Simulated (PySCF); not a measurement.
C5H10N (doublet)

The calculation's input:

```
{"job": {"kind": "epr", "basis": "pcH-1"}, "charge": 0, "multiplicity": 2}
C     -0.807925     0.781818     1.021202
C     -0.055517    -0.034330    -0.025594
C      0.999493    -0.919401     0.637317
C      0.583369     0.883739    -1.066904
C     -1.034086    -0.963996    -0.764634
N     -2.228945    -1.082876    -0.578641
H     -1.287598     0.123554     1.741162
H     -0.118837     1.439432     1.547178
H     -1.579442     1.385242     0.549624
H      1.554970    -1.491667    -0.103593
H      0.534023    -1.614279     1.333405
H      1.702464    -0.299226     1.190549
H     -0.177499     1.469965    -1.578107
H      1.272571     1.569686    -0.577599
H      1.137728     0.312239    -1.809142
H     -0.502367    -1.550957    -1.527634
```

Command:

```sh
OMP_NUM_THREADS=1 python probes_run.py task.json out
```

Geometry: GFN2-xTB.

Level of theory: UKS B3LYP, pcH-1 on C H N, non-relativistic, mean-field spin-orbit, GIAO (PySCF).

### What can the converged electron density, electron localisation function and spin density tell about the bonding?

C–N (1.22 Å): ρ is about 3.2 e/Å³ halfway; the ELF peaks at about 0.90 between the atoms (a short, multiple covalent bond).
C–C (1.53 Å): ρ is about 1.7 e/Å³ halfway; the ELF peaks at about 0.95 between the atoms, as expected for localised, covalent bonding.
C–H (1.09 Å): ρ is about 2 e/Å³ halfway; the ELF climbs to about 1 towards the hydrogen, as it does in any bond to H: an ordinary covalent bond to hydrogen.
The unpaired spin (1 electron) lies mostly on N6 (about 0.8), C2 (about 0.1) and H16 (about 0.1), in electrons by Hirshfeld's partition.

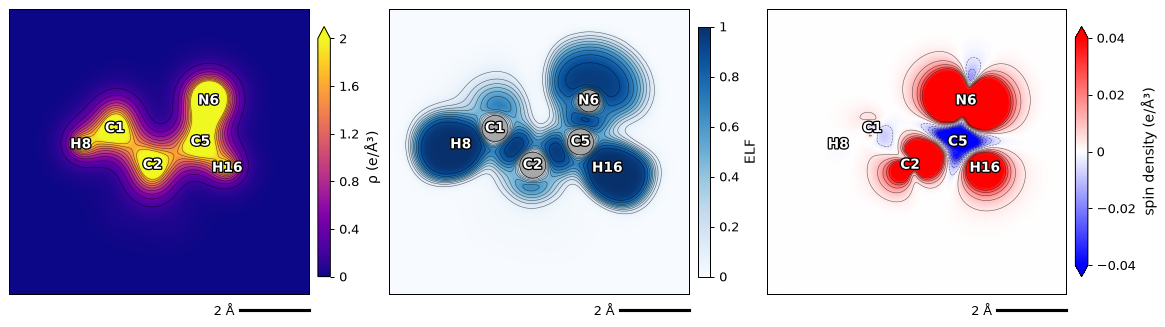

Computed electron density, electron localisation function and spin density on the plane of atoms C2, C5 and H16, in this order. Grey discs cover the atomic cores in the ELF map. 

Cost: the PySCF run behind this (16 atoms in its input) took 38 s (wall time) on one thread of Intel Xeon Platinum 8581C, with a peak memory of 1 GiB. The host was shared with other jobs, which can slow a run.
